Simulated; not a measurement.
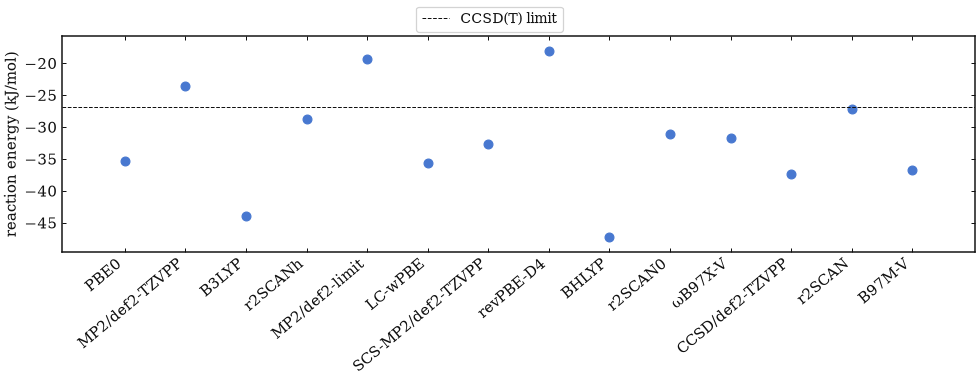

Electronic reaction energy of C₂H₇NSi (CC[Si]N) [singlet] + H₂ ([H][H]) → SiNH₃ (N[SiH]) [singlet] + C₂H₆ (CC) (SMILES in brackets) at several levels (functionals in def2-TZVPP unless a basis is named), isolated molecules at PBE0-D4 triple-zeta geometries, minima by their frequencies, no zero-point or thermal terms. The line is frozen-core CCSD(T) at the basis limit (MP2 extrapolated from triple and quadruple zeta, plus CCSD(T) less MP2 in a smaller set). No dispersion term is added to PBE0, B3LYP, r2SCANh, LC-wPBE, BHLYP, r2SCAN0 and r2SCAN. The distance of MP2/def2-TZVPP, SCS-MP2/def2-TZVPP and CCSD/def2-TZVPP to the limit includes basis error. The limit lies 4.3 kJ/mol from CCSD(T)/def2-TZVPP, so the line itself is uncertain by a part of that.

What range do the values span, the line included?

Answer. From −47.3 kJ/mol (BHLYP) to −18.1 kJ/mol (revPBE-D4).

Which level comes closest to the line (CCSD(T) limit), and which misses most?

Answer. Closest r2SCAN (−27.2 kJ/mol), against −26.9 kJ/mol; farthest BHLYP (−47.3 kJ/mol).

Known limits of this run: one conformer of each flexible molecule.
